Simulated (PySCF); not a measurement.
C₅H₁₃AlO: spin–spin coupling calculation

- system: C₅H₁₃AlO, SMILES [CH3][AlH2-][O+]1CCCC1
- method: B97-D/6-31G indirect spin-spin coupling, non-relativistic, gas phase (PySCF 2.14.0)

The geometry comes from this level: GFN2-xTB. Figures and captions count atoms from 1; the log counts them from 0 in places.

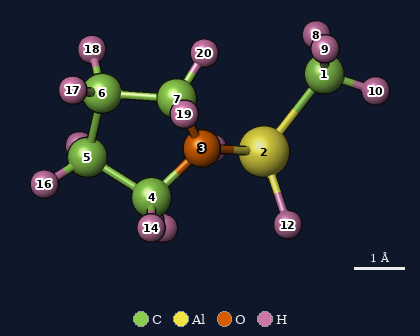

Fig. 1: The structure as given in the input (ball-and-stick view, seen at a tilt; atoms are numbered from 1 in the order of the input). Sticks mark near contacts. Bond lengths as drawn: Al–C 2.00 Å, Al–H 1.58 Å, Al–O 1.89 Å, C–C 1.53 to 1.54 Å, C–H 1.09 to 1.10 Å and C–O 1.41 Å.

Input file:
```
{"job": {"kind": "j", "xc": "B97-D", "basis": "6-31G"}, "charge": 0, "multiplicity": 1}
C      2.964306     0.496794    -0.113591
Al     1.617992    -0.923092    -0.546514
O      0.027604    -0.350763     0.298189
C     -1.079741    -1.189378     0.030811
C     -2.058986    -0.283905    -0.712107
C     -1.768616     1.107816    -0.121553
C     -0.504992     0.888116     0.725116
H      3.214230     1.089921    -1.003057
H      2.775050     1.220942     0.688821
H      3.900965    -0.004748     0.162997
H      1.053282    -1.021101    -2.022263
H      1.659259    -2.318882     0.183062
H     -0.712624    -2.028496    -0.562350
H     -1.500883    -1.555152     0.974996
H     -1.828091    -0.298290    -1.776190
H     -3.091707    -0.594355    -0.570682
H     -2.590702     1.469354     0.493602
H     -1.587188     1.834058    -0.911004
H     -0.754227     0.823262     1.791953
H      0.259919     1.648576     0.577031
```

The first line tells a small driver script what to run in PySCF; the rest is the geometry in Å.

Hardware: 1 CPU thread, shared host.

Run as:
```bash
OMP_NUM_THREADS=1 python <driver script> task.json out
```

What the program printed:
```
coarse grid: 16200 points
cycle   1  E = -515.6224688125  dE =  5.217e-01  |g| = 7.135e-01  |ddm| = 3.791e+00
cycle   2  E = -515.4370775183  dE =  1.854e-01  |g| = 1.137e+00  |ddm| = 1.835e+00
cycle   3  E = -515.7461766787  dE = -3.091e-01  |g| = 1.367e-01  |ddm| = 1.239e+00
cycle   4  E = -515.7499004389  dE = -3.724e-03  |g| = 5.592e-02  |ddm| = 1.802e-01
cycle   5  E = -515.7506281353  dE = -7.277e-04  |g| = 8.137e-03  |ddm| = 6.274e-02
cycle   6  E = -515.7506511804  dE = -2.305e-05  |g| = 3.310e-03  |ddm| = 1.594e-02
cycle   7  E = -515.7506542261  dE = -3.046e-06  |g| = 5.939e-04  |ddm| = 4.361e-03
final grid: 148976 points
cycle   8  E = -515.6721584360  dE = -4.334e-05  |g| = 4.933e-03  |ddm| = 3.212e-02
cycle   9  E = -515.6721511799  dE =  7.256e-06  |g| = 7.308e-03  |ddm| = 1.183e-02
cycle  10  E = -515.6721646355  dE = -1.346e-05  |g| = 7.538e-04  |ddm| = 7.413e-03
cycle  11  E = -515.6721647740  dE = -1.385e-07  |g| = 2.942e-04  |ddm| = 1.167e-03
cycle  12  E = -515.6721647919  dE = -1.787e-08  |g| = 4.807e-05  |ddm| = 2.696e-04
cycle  13  E = -515.6721647925  dE = -6.310e-10  |g| = 1.769e-05  |ddm| = 7.132e-05
```

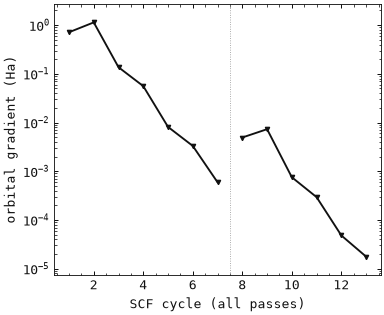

Fig. 2: Convergence of the self-consistent field: orbital gradient against the SCF cycle. The dotted line marks the change from a coarse to the final integration grid. The first 7 cycles use a coarse grid, the final grid takes over at cycle 8, and the field converges after 13 cycles in all.

```
converged SCF energy = -515.6721647925

Indirect spin-spin couplings (Hz)
  i      j    bonds     total        FC       PSO       DSO        SD
  0 C    1 Al   1    113.354   114.680    -1.416     0.090         -
  0 C    2 O    2     -2.761    -2.777     0.032    -0.017         -
  0 C    3 C    3      2.636     2.718    -0.020    -0.063         -
  0 C    4 C    4      0.165     0.190     0.016    -0.041         -
  0 C    6 C    3      1.036     1.032    -0.017     0.020         -
  0 C    7 H    1    120.463   118.065     1.746     0.652         -
  0 C    8 H    1    125.105   122.675     1.753     0.677         -
  0 C    9 H    1    117.467   115.046     1.770     0.651         -
  0 C   10 H    2      6.411     6.638    -0.027    -0.200         -
  0 C   11 H    2      4.607     4.843    -0.011    -0.225         -
  0 C   19 H    4      0.528     0.288    -0.085     0.326         -
  1 Al   3 C    2      1.291     1.392    -0.104     0.004         -
  1 Al   4 C    3      0.455     0.456     0.030    -0.032         -
  1 Al   5 C    3     -0.015     0.009     0.023    -0.046         -
  1 Al   6 C    2     -0.242    -0.057    -0.141    -0.045         -
  1 Al   7 H    2     -8.988    -8.487    -0.391    -0.110         -
  1 Al   8 H    2     -4.707    -4.417    -0.105    -0.185         -
  1 Al   9 H    2     -9.377    -8.999    -0.296    -0.082         -
  1 Al  10 H    1    207.291   208.835    -1.997     0.453         -
  1 Al  11 H    1    220.004   221.556    -1.991     0.439         -
  1 Al  12 H    3      1.868     1.596    -0.026     0.298         -
  1 Al  13 H    3      1.064     1.250     0.103    -0.289         -
  1 Al  14 H    4      0.355     0.338    -0.006     0.023         -
  1 Al  18 H    3      1.021     1.207     0.125    -0.312         -
  1 Al  19 H    3      0.778     0.699     0.035     0.044         -
  2 O    3 C    1     10.779    11.523    -0.556    -0.188         -
  2 O    4 C    2     -1.263    -1.648     0.417    -0.032         -
  2 O    5 C    2     -1.053    -1.319     0.294    -0.028         -
  2 O    6 C    1      9.979    10.695    -0.530    -0.186         -
  2 O    7 H    3     -0.409    -0.444    -0.018     0.053         -
  2 O    8 H    3     -0.300    -0.173    -0.023    -0.104         -
  2 O    9 H    3     -2.058    -2.131    -0.026     0.098         -
  2 O   10 H    2     -3.851    -3.842     0.075    -0.085         -
  2 O   11 H    2     -8.016    -7.913     0.010    -0.112         -
  2 O   12 H    2     -7.598    -7.032    -0.496    -0.070         -
  2 O   13 H    2     -2.879    -2.511    -0.348    -0.020         -
  2 O   14 H    3      0.322     0.223     0.096     0.003         -
  2 O   15 H    3     -3.735    -3.917    -0.034     0.217         -
  2 O   16 H    3     -2.281    -2.390    -0.079     0.188         -
  2 O   17 H    3     -0.371    -0.469     0.021     0.077         -
  2 O   18 H    2     -3.609    -3.249    -0.335    -0.025         -
  2 O   19 H    2     -6.232    -5.693    -0.475    -0.063         -
  3 C    4 C    1     45.505    45.878    -0.634     0.261         -
  3 C    5 C    2     -0.527    -0.461    -0.107     0.042         -
  3 C    6 C    2      0.389     0.614    -0.252     0.027         -
  3 C    7 H    4     -0.226    -0.030     0.050    -0.246         -
  3 C    8 H    4     -0.316    -0.137     0.045    -0.224         -
  3 C    9 H    4     -0.313    -0.107     0.058    -0.264         -
  3 C   10 H    3      2.853     2.765    -0.085     0.174         -
  3 C   11 H    3      2.673     2.569    -0.063     0.167         -
  3 C   12 H    1    161.065   159.821     0.045     1.199         -
  3 C   13 H    1    161.625   160.360     0.080     1.184         -
  3 C   14 H    2     -4.256    -4.169    -0.105     0.018         -
  3 C   15 H    2      0.807     0.782     0.064    -0.040         -
  3 C   16 H    3      1.150     1.308     0.063    -0.222         -
  3 C   17 H    3      2.191     2.370     0.165    -0.344         -
  3 C   18 H    3     -0.052     0.033    -0.038    -0.046         -
  3 C   19 H    3      6.944     7.341     0.150    -0.546         -
  4 C    5 C    1     46.504    46.316    -0.048     0.236         -
  4 C    6 C    2     -0.399    -0.345    -0.091     0.037         -
  4 C   10 H    4      0.702     0.623    -0.050     0.129         -
  4 C   12 H    2     -2.268    -2.212     0.026    -0.081         -
  4 C   13 H    2     -0.306    -0.184    -0.054    -0.069         -
  4 C   14 H    1    153.609   151.855     0.735     1.020         -
  4 C   15 H    1    147.943   146.117     0.844     0.982         -
  4 C   16 H    2     -3.346    -3.344     0.100    -0.101         -
  4 C   17 H    2     -3.917    -3.945     0.104    -0.076         -
  4 C   18 H    3      0.351     0.433     0.137    -0.219         -
  4 C   19 H    3      4.161     4.354     0.178    -0.371         -
  5 C    6 C    1     46.347    46.519    -0.426     0.255         -
  5 C    9 H    5     -0.160    -0.027     0.081    -0.214         -
  5 C   11 H    4      0.493     0.657     0.104    -0.268         -
  5 C   12 H    3      6.339     6.555     0.204    -0.420         -
  5 C   13 H    3      1.362     1.385     0.083    -0.107         -
  5 C   14 H    2     -3.740    -3.750     0.070    -0.060         -
  5 C   15 H    2     -2.795    -2.792     0.117    -0.120         -
  5 C   16 H    1    147.817   145.997     0.842     0.978         -
  5 C   17 H    1    151.698   149.922     0.789     0.987         -
  5 C   18 H    2     -0.442    -0.343    -0.040    -0.059         -
  5 C   19 H    2     -2.250    -2.183     0.022    -0.090         -
  6 C    8 H    4      0.850     0.712    -0.103     0.241         -
  6 C    9 H    4      0.531     0.662     0.048    -0.179         -
  6 C   10 H    3     -0.116     0.034     0.018    -0.167         -
  6 C   11 H    3      1.589     1.844     0.039    -0.295         -
  6 C   12 H    3      8.225     8.623     0.161    -0.559         -
  6 C   13 H    3      0.309     0.373    -0.057    -0.007         -
  6 C   14 H    3      0.450     0.561     0.128    -0.239         -
  6 C   15 H    3      3.582     3.779     0.141    -0.337         -
  6 C   16 H    2     -0.216    -0.200     0.012    -0.028         -
  6 C   17 H    2     -2.590    -2.505    -0.063    -0.021         -
  6 C   18 H    1    164.006   162.789     0.068     1.149         -
  6 C   19 H    1    159.664   158.454     0.059     1.150         -
  7 H    8 H    2    -16.726   -15.684     1.096    -2.138         -
  7 H    9 H    2    -17.437   -16.431     1.109    -2.114         -
  7 H   10 H    3      2.667     2.743    -0.139     0.064         -
  7 H   11 H    3      2.540     3.945     0.264    -1.670         -
  7 H   12 H    5     -0.687    -0.002     0.172    -0.857         -
  7 H   13 H    5     -0.813    -0.049     0.357    -1.121         -
  7 H   15 H    6     -0.465     0.040     0.314    -0.819         -
  7 H   16 H    6     -0.420    -0.005     0.284    -0.699         -
  7 H   18 H    5     -0.494     0.038     0.310    -0.842         -
  7 H   19 H    5      0.463     0.061    -0.262     0.665         -
  8 H    9 H    2    -18.141   -17.134     1.096    -2.103         -
  8 H   10 H    3      1.384     2.563     0.252    -1.431         -
  8 H   11 H    3     -0.810     0.074     0.170    -1.054         -
  8 H   12 H    5     -0.819    -0.062     0.239    -0.995         -
  8 H   13 H    5     -0.519    -0.033     0.223    -0.709         -
  8 H   14 H    6     -0.353     0.015     0.170    -0.537         -
  8 H   15 H    6     -0.457     0.051     0.346    -0.855         -
  8 H   16 H    6     -0.260     0.005     0.238    -0.502         -
  8 H   18 H    5      0.169    -0.050    -0.087     0.307         -
  8 H   19 H    5      1.604     0.060    -0.871     2.414         -
  9 H   10 H    3     -0.045     1.051     0.190    -1.286         -
  9 H   11 H    3      2.265     2.454    -0.088    -0.101         -
  9 H   12 H    5     -0.673     0.029     0.160    -0.862         -
  9 H   13 H    5     -0.520     0.093     0.255    -0.868         -
  9 H   14 H    6     -0.530    -0.007     0.210    -0.733         -
  9 H   15 H    6     -0.561     0.037     0.344    -0.942         -
  9 H   16 H    6     -0.549     0.005     0.346    -0.900         -
  9 H   17 H    6     -0.399     0.052     0.238    -0.689         -
  9 H   18 H    5     -0.502    -0.030     0.244    -0.716         -
  9 H   19 H    5     -0.283     0.034     0.164    -0.480         -
 10 H   11 H    2      6.606     7.901    -0.135    -1.160         -
 10 H   12 H    4     -0.587    -1.823    -0.659     1.895         -
 10 H   13 H    4     -1.048    -0.256     0.454    -1.246         -
 10 H   14 H    5      1.516     0.490    -0.536     1.562         -
 10 H   15 H    5     -0.219     0.143     0.344    -0.706         -
 10 H   16 H    5     -0.527     0.054     0.429    -1.010         -
 10 H   17 H    5      0.264     0.106    -0.093     0.251         -
 10 H   18 H    4     -0.652     0.363     0.460    -1.475         -
 11 H   12 H    4     -0.191    -1.412    -0.628     1.849         -
 11 H   13 H    4      0.188     0.052    -0.028     0.163         -
 11 H   14 H    5     -0.236     0.194     0.157    -0.587         -
 11 H   15 H    5     -0.550    -0.044     0.361    -0.867         -
 11 H   16 H    5     -0.442     0.234     0.396    -1.072         -
 11 H   17 H    5     -0.671     0.095     0.311    -1.076         -
 11 H   18 H    4     -0.790    -0.271     0.161    -0.680         -
 11 H   19 H    4     -1.070    -0.128     0.183    -1.125         -
 12 H   13 H    2    -14.951   -14.073     0.820    -1.698         -
 12 H   14 H    3      8.032     7.721    -0.253     0.564         -
 12 H   15 H    3      0.276     0.970     0.443    -1.136         -
 12 H   16 H    4     -1.746    -0.616     0.788    -1.918         -
 12 H   17 H    4     -0.745     0.153     0.612    -1.511         -
 12 H   18 H    4     -1.881    -0.595     0.692    -1.977         -
 12 H   19 H    4     -0.835     0.537     0.712    -2.084         -
 13 H   14 H    3      9.085    10.639     0.913    -2.467         -
 13 H   15 H    3      5.720     5.576    -0.157     0.301         -
 13 H   16 H    4     -0.251    -0.090     0.081    -0.243         -
 13 H   17 H    4     -1.533    -0.381     0.840    -1.993         -
 13 H   18 H    4      0.954     0.395    -0.528     1.086         -
 13 H   19 H    4     -1.859    -0.550     0.716    -2.026         -
 14 H   15 H    2    -16.735   -15.647     0.971    -2.059         -
 14 H   16 H    3      5.349     6.703     0.808    -2.163         -
 14 H   17 H    3     12.066    11.731    -0.384     0.719         -
 14 H   18 H    4     -1.497    -0.313     0.852    -2.036         -
 14 H   19 H    4     -0.831    -0.162     0.392    -1.061         -
 15 H   16 H    3     10.236    10.090    -0.251     0.397         -
 15 H   17 H    3      1.541     2.639     0.641    -1.740         -
 15 H   18 H    4     -0.882    -0.333     0.381    -0.931         -
 15 H   19 H    4     -1.751    -0.592     0.821    -1.979         -
 16 H   17 H    2    -16.388   -15.312     0.975    -2.050         -
 16 H   18 H    3      8.509     8.195    -0.317     0.631         -
 16 H   19 H    3      1.531     2.488     0.561    -1.517         -
 17 H   18 H    3      7.132     8.530     0.823    -2.221         -
 17 H   19 H    3      9.379     9.085    -0.296     0.590         -
 18 H   19 H    2    -14.657   -13.726     0.826    -1.757         -
```

Key numbers:

- outcome: converged
- total energy: −515.672165 hartree
- HOMO: −5.61 eV
- LUMO: 0.40 eV
- dipole moment: 5.59 D
- wall time: 16 s
- peak memory: 0.49 GiB

Remarks:

Settings chosen away from the usual ones: B97-D/6-31G.

Hardware used: one thread of Arm Neoverse V2. The machine was shared with other jobs.
